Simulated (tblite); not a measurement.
Frequency calculation of WSbH2Te2OF5

- system: WSbH2Te2OF5
- method: GFN2-xTB harmonic vibrations, gas phase (tblite 0.8.0)

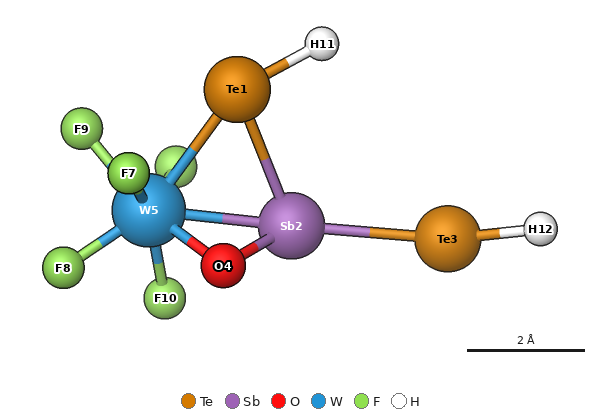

**Figure 1.** The structure (ball-and-stick view, seen at a tilt; atoms are numbered from 1 in the order of the input). Sticks mark near contacts. Bond lengths as drawn: F–W 1.80 to 1.99 Å, H–Te 1.71 Å, O–Sb 1.87 Å, O–W 1.89 Å, Sb–Te 2.69 to 2.70 Å, Sb–W 2.48 Å and Te–W 2.67 Å.

**Input file**
```
{"job": {"kind": "ir", "xc": "GFN2-xTB", "basis": "xTB"}, "charge": 0, "multiplicity": 1}
Te     1.084146    -0.666634     1.447214
Sb    -0.243887     1.113405    -0.095376
Te     0.201368     3.693037     0.530098
O      0.586649     0.130435    -1.451338
W     -0.403609    -1.288597    -0.680792
F     -1.821682    -0.935608     0.664802
F      1.394746    -2.011876    -0.741460
F     -0.611177    -2.344392    -2.119228
F     -0.555807    -2.818841     0.320956
F     -1.884785    -0.385632    -1.599677
H      1.118232     0.460005     2.737851
H      1.135807     5.054697     0.986951
```

The first line tells a small driver script what to run in tblite; the rest is the geometry in Å.

Hardware: 1 CPU thread, shared host.

Command:
```bash
OMP_NUM_THREADS=1 python <driver script> task.json out
```

**Log**
```
mode    cm-1     km/mol
  1      69.7      4.75
  2      77.7     11.74
  3      88.5      4.69
  4     120.2     20.03
  5     135.3      1.81
  6     166.8     20.78
  7     177.6     16.49
  8     195.6     24.07
  9     226.3     43.02
 10     239.9      3.48
 11     260.3     39.57
 12     274.8    178.36
 13     299.5    102.49
 14     320.9     73.47
 15     327.1     39.21
 16     350.2     47.59
 17     371.3     43.67
 18     380.1     10.22
 19     405.8     17.52
 20     411.4    158.87
 21     424.0      3.40
 22     429.3     78.64
 23     442.2     14.80
 24     462.5    421.56
 25     481.1     50.28
 26     528.4    110.22
 27     592.7     96.45
 28     618.2    115.68
 29    1509.6    127.68
 30    1601.8    300.81
```

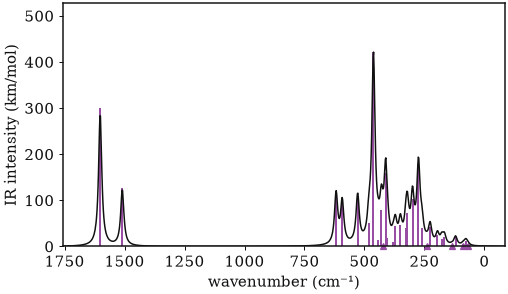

**Figure 2.** Harmonic infrared spectrum, unscaled: sticks (degenerate modes added up, dark ones marked on the axis) with a Lorentzian envelope of 16 cm⁻¹ full width, scaled to the tallest stick. 30 modes from 70 to 1602 cm⁻¹, none imaginary. The strongest line is at 462 cm⁻¹ (422 km/mol).

**Results in brief**

- outcome: converged
- wall time: 1 s
- peak memory: 0.18 GiB

Hardware used: one thread of Arm Neoverse V2. The machine was shared with other jobs.
